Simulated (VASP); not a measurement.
## A VASP study of SrSnP (PBEsol + D3(BJ)): structure first, properties next

Wanted: the relaxed cell of SrSnP and its properties. The steps: full relaxation (PBEsol + D3(BJ)), second relaxation, density, ELF and potential (PBEsol + D3(BJ)), bands along the symmetry lines (PBEsol + D3(BJ)), total and projected DOS (PBEsol + D3(BJ)), vibrations at Γ (PBEsol + D3(BJ)) and core-level energies (PBEsol + D3(BJ)). The start is a computed cell from the Materials Project.

Method: PBEsol with D3(BJ); plane waves and PAW (Sr_sv, Sn_d, P), in VASP 6.6.1.

### 1. The starting structure

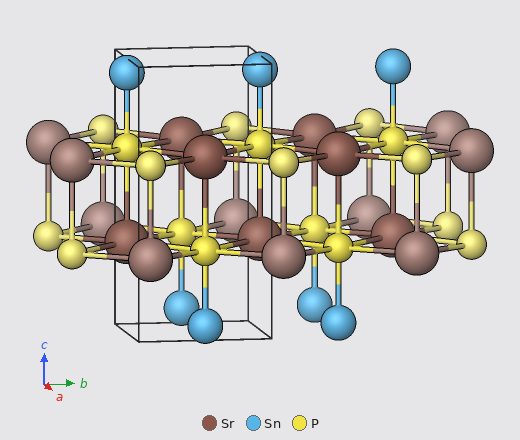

The starting structure, seen slightly off an axis (strontium brown, tin blue, phosphorus yellow). 1×2×1 cells are drawn. Some periodic images of atoms are drawn too.

### 2. Full relaxation (PBEsol + D3(BJ))

The start need not lie at this functional's minimum. ISIF = 3 frees volume, shape and positions, and EDIFFG sets the threshold on forces and stress at which the search stops. PBEsol restores the gradient expansion of exchange and is tuned for the cells of solids. A dispersion term adds the long-range attraction that semilocal functionals lack. D3 with Becke-Johnson damping keeps a finite attraction at short range.

Contents of INCAR:

```
SYSTEM = SrSnP
PREC = Accurate
ENCUT = 400
EDIFF = 1E-06
NELM = 100
ISMEAR = 0
SIGMA = 0.05
LREAL = .FALSE.
ALGO = Normal
GGA = PS
IVDW = 12
NBANDS = 35
LORBIT = 11
LWAVE = .FALSE.
LCHARG = .FALSE.
KPAR = 4
IBRION = 2
NSW = 60
ISIF = 3
EDIFFG = -0.01
```

Contents of POSCAR:

```
SrSnP
1.0
    4.3811879600      0.0000000000      0.0000000000
    0.0000000000      4.3811879600      0.0000000000
    0.0000000000      0.0000000000      8.9822438000
Sr Sn P
2 2 2
Direct
    0.0000000000      0.5000000000      0.6674646100
    0.5000000000      0.0000000000      0.3325353900
    0.5000000000      0.0000000000      0.9473692400
    0.0000000000      0.5000000000      0.0526307600
    0.0000000000      0.5000000000      0.3260566400
    0.5000000000      0.0000000000      0.6739433600
```

Contents of KPOINTS:

```
Automatic mesh
0
Gamma
5 5 2
0 0 0
```

Potentials, in the order of the species: Sr_sv, Sn_d and P (PBE family, release 64).

Launch:

```console
> mpirun -np 4 vasp_std
```

Log:

```text
[banner, memory and clock lines left out]
running    4 mpi-ranks, on    1 nodes
 distrk:  each k-point on    1 cores,    4 groups
 distr:  one band on    1 cores,    1 groups

 POSCAR found type information on POSCAR SrSnP
 POSCAR found :  3 types and       6 ions
|                                                                             |
|               ----> ADVICE to this user running VASP <----                  |
|                                                                             |
|     You enforced a specific xc type in the INCAR file but a different       |
|     [... a line on the potential file left out ...]
|     I HOPE YOU KNOW WHAT YOU ARE DOING!                                     |
|                                                                             |

 LDA part: xc-table for (Slater+PW92), standard interpolation
 POSCAR, INCAR and KPOINTS ok, starting setup
 FFT: planning ... GRIDC
 FFT: planning ... GRID_SOFT
 FFT: planning ... GRID
 WAVECAR not read
 entering main loop
       N       E                     dE             d eps       ncg     rms          rms(c)
DAV:   1     0.521047442579E+03    0.52105E+03   -0.23937E+04   843   0.160E+03
DAV:   2     0.464628649410E+02   -0.47458E+03   -0.46486E+03   851   0.440E+02
DAV:   3    -0.258007381791E+02   -0.72264E+02   -0.71202E+02  1200   0.164E+02
DAV:   4    -0.295251912075E+02   -0.37245E+01   -0.37095E+01  1128   0.365E+01
DAV:   5    -0.297228665694E+02   -0.19768E+00   -0.19755E+00  1512   0.674E+00    0.255E+01
DAV:   6    -0.282057575786E+02    0.15171E+01   -0.46481E+00  1100   0.999E+00    0.158E+01
DAV:   7    -0.282563356976E+02   -0.50578E-01   -0.17777E+00   968   0.509E+00    0.306E+00
DAV:   8    -0.282138910913E+02    0.42445E-01   -0.45359E-01  1134   0.288E+00    0.967E-01
DAV:   9    -0.282141255686E+02   -0.23448E-03   -0.66246E-02  1040   0.983E-01    0.276E-01
DAV:  10    -0.282141756821E+02   -0.50113E-04   -0.51834E-03  1209   0.346E-01    0.141E-01
DAV:  11    -0.282142917482E+02   -0.11607E-03   -0.76142E-04  1016   0.137E-01    0.525E-02
DAV:  12    -0.282142926713E+02   -0.92307E-06   -0.93977E-05  1322   0.526E-02    0.341E-02
DAV:  13    -0.282142965346E+02   -0.38633E-05   -0.25862E-05   896   0.222E-02    0.678E-03
DAV:  14    -0.282142957219E+02    0.81267E-06   -0.47662E-06   805   0.112E-02
   1 F= -.30179276E+02 E0= -.30177733E+02  d E =-.301793E+02
 curvature:   0.00 expect dE= 0.000E+00 dE for cont linesearch  0.000E+00
 trial: gam= 0.00000 g(F)=  0.132E-02 g(S)=  0.301E+00 ort = 0.000E+00 (trialstep = 0.100E+01)
 search vector abs. value=  0.303E+00
 bond charge predicted
       N       E                     dE             d eps       ncg     rms          rms(c)
DAV:   1    -0.314670239260E+02   -0.32527E+01   -0.74416E+01   986   0.777E+01    0.128E+01
DAV:   2    -0.288338458998E+02    0.26332E+01   -0.65847E+00  1175   0.265E+01    0.487E+00
DAV:   3    -0.281821651566E+02    0.65168E+00   -0.14762E+00  1247   0.107E+01    0.191E+00
DAV:   4    -0.281536603478E+02    0.28505E-01   -0.23374E-01  1391   0.234E+00    0.197E+00
DAV:   5    -0.281599527253E+02   -0.62924E-02   -0.24918E-02  1375   0.654E-01    0.658E-01
DAV:   6    -0.281606370575E+02   -0.68433E-03   -0.11368E-02  1424   0.434E-01    0.198E-01
DAV:   7    -0.281606575721E+02   -0.20515E-04   -0.52171E-04  1134   0.115E-01    0.669E-02
DAV:   8    -0.281606448912E+02    0.12681E-04   -0.68873E-05  1168   0.644E-02    0.356E-02
DAV:   9    -0.281606444674E+02    0.42379E-06   -0.12041E-05  1021   0.150E-02    0.120E-02
DAV:  10    -0.281606454160E+02   -0.94861E-06   -0.10253E-06   600   0.642E-03
   2 F= -.30308687E+02 E0= -.30307384E+02  d E =-.129411E+00
[... from here on, the cycles between the ionic steps are left out ...]
   3 F= -.30313305E+02 E0= -.30311964E+02  d E =-.134029E+00
   4 F= -.30319589E+02 E0= -.30318260E+02  d E =-.628374E-02
   5 F= -.30322650E+02 E0= -.30321334E+02  d E =-.934494E-02
   6 F= -.30323920E+02 E0= -.30322488E+02  d E =-.127012E-02
   7 F= -.30324229E+02 E0= -.30322651E+02  d E =-.157886E-02
   8 F= -.30324231E+02 E0= -.30322667E+02  d E =-.158141E-02
   9 F= -.30324388E+02 E0= -.30322794E+02  d E =-.156609E-03
  10 F= -.30324402E+02 E0= -.30322796E+02  d E =-.170566E-03
  11 F= -.30324505E+02 E0= -.30322882E+02  d E =-.103658E-03
  12 F= -.30324535E+02 E0= -.30322900E+02  d E =-.133530E-03
  13 F= -.30324521E+02 E0= -.30322862E+02  d E =-.118954E-03
  14 F= -.30324541E+02 E0= -.30322897E+02  d E =-.139129E-03
  15 F= -.30324590E+02 E0= -.30322926E+02  d E =-.494254E-04
  16 F= -.30324595E+02 E0= -.30322922E+02  d E =-.546365E-04
 curvature:  -1.31 expect dE=-0.296E-04 dE for cont linesearch -0.191E-09
 trial: gam= 0.27830 g(F)=  0.210E-04 g(S)=  0.167E-05 ort = 0.158E-06 (trialstep = 0.970E+00)
 search vector abs. value=  0.360E-04
 bond charge predicted
       N       E                     dE             d eps       ncg     rms          rms(c)
DAV:   1    -0.281960067631E+02   -0.31927E-04   -0.36237E-03   840   0.261E-01    0.197E-02
DAV:   2    -0.281960133440E+02   -0.65809E-05   -0.10895E-04   949   0.609E-02    0.102E-02
DAV:   3    -0.281960137071E+02   -0.36315E-06   -0.89217E-06  1006   0.117E-02
  17 F= -.30324614E+02 E0= -.30322931E+02  d E =-.188240E-04
 trial-energy change:   -0.000019  1 .order   -0.000019   -0.000022   -0.000016
 step:   3.5418(harm=  3.5418)  dis= 0.00314  next Energy=   -30.324636 (dE=-0.401E-04)
 reached required accuracy - stopping structural energy minimisation
```

Wall time 83 s (4 MPI ranks of Intel Xeon 6975P-C (Granite Rapids), shared host); peak memory 1 GiB; 5.5 min of CPU time.

Lines that name or quote the potential files are left out of all logs, and their timing lines are given in words.

OUTCAR, selected parts (step 2):

```text
ion  position               nearest neighbor table
   1  0.000  0.500  0.667-   5 3.07   6 3.10   6 3.10   6 3.10   6 3.10   4 3.46   3 3.99   3 3.99
                             3 3.99   3 3.99   2 4.32   2 4.32   2 4.32   2 4.32
   2  0.500  0.000  0.333-   6 3.07   5 3.10   5 3.10   5 3.10   5 3.10   3 3.46   4 3.99   4 3.99
                             4 3.99   4 3.99   1 4.32   1 4.32   1 4.32   1 4.32
   3  0.500  0.000  0.947-   6 2.46   4 3.24   4 3.24   4 3.24   4 3.24   2 3.46   1 3.99   1 3.99
                             1 3.99   1 3.99
   4  0.000  0.500  0.053-   5 2.46   3 3.24   3 3.24   3 3.24   3 3.24   1 3.46   2 3.99   2 3.99
                             2 3.99   2 3.99
   5  0.000  0.500  0.326-   4 2.46   1 3.07   2 3.10   2 3.10   2 3.10   2 3.10
   6  0.500  0.000  0.674-   3 2.46   2 3.07   1 3.10   1 3.10   1 3.10   1 3.10

  LATTYP: Found a simple tetragonal cell.
 ALAT       =     4.3811879600
 C/A-ratio  =     2.0501845349

 Subroutine GETGRP returns: Found 16 space group operations
 (whereof  8 operations were pure point group operations)

The static configuration has the point symmetry D_2d.
 The point group associated with its full space group is D_4h.

 Found     12 irreducible k-points:

   k-points           NKPTS =     12   k-points in BZ     NKDIM =     12   number of bands    NBANDS=     35

   dimension x,y,z NGX =    30 NGY =   30 NGZ =   60
   dimension x,y,z NGXF=    60 NGYF=   60 NGZF=  120

   ENCUT  =  400.0 eV  29.40 Ry    5.42 a.u.   7.14  7.14 14.65*2*pi/ulx,y,z

   NELECT =      58.0000    total number of electrons

 k-points in reciprocal lattice and weights: Automatic mesh
   0.00000000  0.00000000  0.00000000       0.020
   0.20000000  0.00000000  0.00000000       0.080
   0.40000000  0.00000000  0.00000000       0.080
   0.20000000  0.20000000  0.00000000       0.080
   0.40000000  0.20000000  0.00000000       0.160
   0.40000000  0.40000000  0.00000000       0.080
   0.00000000  0.00000000  0.50000000       0.020
   0.20000000  0.00000000  0.50000000       0.080
   0.40000000  0.00000000  0.50000000       0.080
   0.20000000  0.20000000  0.50000000       0.080
   0.40000000  0.20000000  0.50000000       0.160
   0.40000000  0.40000000  0.50000000       0.080

 Edisp (eV)   -2.12862

 average (electrostatic) potential at core
       1 -35.3026       2 -35.3026       3-101.7855       4-101.7855       5 -82.4755
       6 -82.4755

 E-fermi :   4.9975

 k-point     1 :       0.0000    0.0000    0.0000
  band No.  band energies     occupation
    ...
     24       3.3476      2.00000
     25       3.3476      2.00000
     26       3.5638      2.00000
     27       4.5615      2.00000
     28       4.5615      2.00000
     29       5.0472      0.15972
     30       5.0472      0.15972
     31       5.9618      0.00000
     32       7.0196      0.00000
     33       7.8087      0.00000
    ...

 k-point     2 :       0.2000    0.0000    0.0000
  band No.  band energies     occupation
    ...
     25       3.4089      2.00000
     26       3.7129      2.00000
     27       3.7183      2.00000
     28       4.0971      2.00000
     29       4.9955      1.04446
     30       5.3392      0.00000
     31       6.9874      0.00000
     32       7.6783      0.00000
     33       7.7926      0.00000
     34       8.5351      0.00000
    ...

 k-point     3 :       0.4000    0.0000    0.0000
  band No.  band energies     occupation
    ...
     24       1.3811      2.00000
     25       3.0004      2.00000
     26       3.0831      2.00000
     27       3.3434      2.00000
     28       3.4992      2.00000
     29       5.7185      0.00000
     30       6.1555      0.00000
     31       7.0369      0.00000
     32       7.3640      0.00000
     33       7.5450      0.00000
    ...

 Edisp (eV)   -2.12860

  Total      -0.01152    -0.01152     0.01447     0.00000     0.00000     0.00000
  in kB      -0.11567    -0.11567     0.14520     0.00000     0.00000     0.00000
  external pressure =       -0.03 kB  Pullay stress =        0.00 kB

  energy-cutoff  :      400.00
  volume of cell :      159.61
      direct lattice vectors                 reciprocal lattice vectors
     4.260485216  0.000000000 -0.000000000     0.234715050 -0.000000000 -0.000000000
    -0.000000000  4.260485216 -0.000000000    -0.000000000  0.234715050 -0.000000000
     0.000000000  0.000000000  8.793314843     0.000000000  0.000000000  0.113722756

 POSITION                                       TOTAL-FORCE (eV/Angst)
 -----------------------------------------------------------------------------------
      0.00000      2.13024      5.86868         0.000000      0.000000      0.009867
      2.13024      0.00000      2.92463        -0.000000     -0.000000     -0.009867
      2.13024      0.00000      8.33758         0.000000      0.000000      0.005007
      0.00000      2.13024      0.45573        -0.000000     -0.000000     -0.005007
      0.00000      2.13024      2.89718         0.000000      0.000000      0.000312
      2.13024      4.26049      5.89614        -0.000000     -0.000000     -0.000312
 -----------------------------------------------------------------------------------
    total drift:                                0.000000      0.000000      0.000000

  FREE ENERGIE OF THE ION-ELECTRON SYSTEM (eV)
  ---------------------------------------------------
  free  energy   TOTEN  =       -30.3246142889 eV

  energy  without entropy=      -30.3212478883  energy(sigma->0) =      -30.32293109

 reached required accuracy - stopping structural energy minimisation

 total charge
# of ion       s       p       d       tot
------------------------------------------
    1        2.015   5.754   0.250   8.019
    2        2.015   5.754   0.250   8.019
    3        1.203   1.100   9.990  12.293
    4        1.203   1.100   9.990  12.293
    5        1.039   1.499   0.000   2.538
    6        1.039   1.499   0.000   2.538
--------------------------------------------------
tot          8.516  16.704  20.479  45.699

[... 3 further parts left out ...]
```

CONTCAR:

```
SrSnP
   1.00000000000000
     4.2604852162940139    0.0000000000000000   -0.0000000000000000
    -0.0000000000000000    4.2604852162940139   -0.0000000000000000
     0.0000000000000000    0.0000000000000000    8.7933148426969527
  Sr              Sn              P
     2     2     2
Direct
     0.0000000000000000    0.5000000000000000    0.6674024593445167
     0.5000000000000000    0.0000000000000000    0.3325975406554832
     0.5000000000000000    0.0000000000000000    0.9481727234112922
     0.0000000000000000    0.5000000000000000    0.0518272765887077
     0.0000000000000000    0.5000000000000000    0.3294752490894382
     0.5000000000000000    1.0000000000000000    0.6705247509105620
```

The k-mesh is coarse for a metal. The PAW data sets were made with PBE, which is usual practice but a small mismatch for other functionals. The run keeps the 16 symmetry operations of its start, so it cannot find a distortion of lower symmetry.

The steps of the relaxation:

```
step  energy less that of the first step (eV)  largest force (eV/Å)  pressure (GPa)  volume (Å³)
   1                                   0.0000                0.0969           -3.26       172.41
   2                                  -0.1294                0.4322            0.85       158.22
   3                                  -0.1340                0.3782            0.13       160.28
   4                                  -0.1403                0.1437            0.00       159.39
   5                                  -0.1434                0.0800            0.03       159.72
   6                                  -0.1446                0.0452           -0.02       159.79
   7                                  -0.1450                0.0324           -0.06       159.86
   8                                  -0.1450                0.0299           -0.06       159.85
   9                                  -0.1451                0.0207            0.01       159.61
  10                                  -0.1451                0.0215            0.06       159.51
  11                                  -0.1452                0.0135            0.03       159.53
  12                                  -0.1453                0.0153            0.02       159.54
  13                                  -0.1452                0.0229            0.00       159.56
  14                                  -0.1453                0.0171            0.01       159.55
  15                                  -0.1453                0.0135            0.01       159.59
  16                                  -0.1453                0.0134            0.00       159.61
  17                                  -0.1453                0.0099            0.00       159.61
```

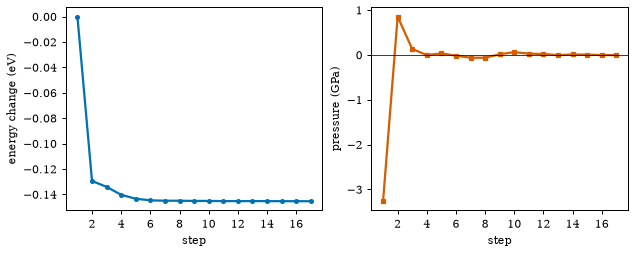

Energy and pressure along the relaxation.

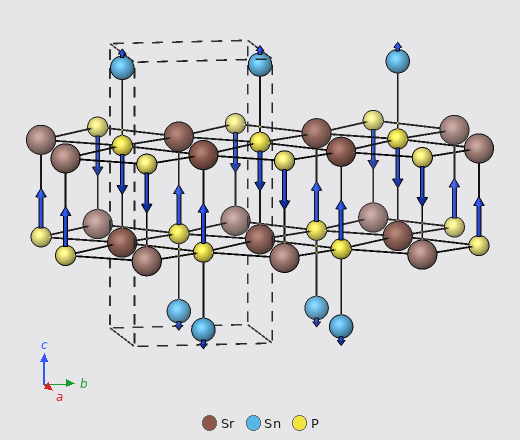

Displacements in the relaxation, exaggerated, measured against the changing cell; the longest in the cell stands for 0.03 Å. 1×2×1 cells are drawn. Some periodic images of atoms are drawn too.

```csv
"conventional cell, symmetrised",before,after,change
a (Å),4.381,4.260,-2.8 %
b (Å),4.381,4.260,-2.8 %
c (Å),8.982,8.793,-2.1 %
volume (Å³/atom),28.74,26.60,-7.4 %
```

The atoms that moved most (Å, as changes of fractional coordinates times the final cell):

| atom | dx | dy | dz | length |
| --- | --- | --- | --- | --- |
| P6 | 0.000 | 0.000 | -0.030 | 0.030 |
| P5 | 0.000 | 0.000 | 0.030 | 0.030 |
| Sn4 | 0.000 | 0.000 | -0.007 | 0.007 |
| Sn3 | 0.000 | 0.000 | 0.007 | 0.007 |

Final coordinates:

```cif
data_structure
_symmetry_space_group_name_H-M 'P 1'
_symmetry_Int_Tables_number 1
_cell_length_a 4.2605
_cell_length_b 4.2605
_cell_length_c 8.7933
_cell_angle_alpha 90.000
_cell_angle_beta 90.000
_cell_angle_gamma 90.000
_cell_volume 159.61
loop_
_atom_site_label
_atom_site_type_symbol
_atom_site_fract_x
_atom_site_fract_y
_atom_site_fract_z
_atom_site_occupancy
Sr1 Sr 0.00000 0.50000 0.66740 1
Sr2 Sr 0.50000 0.00000 0.33260 1
Sn3 Sn 0.50000 0.00000 0.94817 1
Sn4 Sn 0.00000 0.50000 0.05183 1
P5 P 0.00000 0.50000 0.32948 1
P6 P 0.50000 0.00000 0.67052 1
```

This step gave:

```yaml
electrons: 58
bands: 35
irreducible_k_points: 12
symmetry_operations: 16
free_energy_toten: -30.32 eV
energy_at_zero_smearing: -30.32 eV
fermi_energy: 4.997 eV
pressure: -0.002871 GPa
metallic: yes
scf_cycles_over_all_ionic_steps: 109
```

It ends with a largest force of 0.010 eV/Å and a pressure of 0.00 GPa.

(Part 1 of 5 ends here.)

[Lines on the potential files, build, host, timing and source positions are cut from VASP's logs without a mark.]

[Logs are printed without paths, hosts, clocks, repeated set-up lines and the standing remarks that a program may print on its own settings, such as how far it seeks lower states.]

[Hosts, paths, dates, database ids (printed as entryN), source tags and the programs' standing remarks are cut or masked in the printed files.]

[A measured line is paired with the nearest computed mode of its activity, which favours agreement.]

[In band tables of VASP the shares of atoms and orbitals are scaled to a sum of 1 inside the atoms' spheres.]
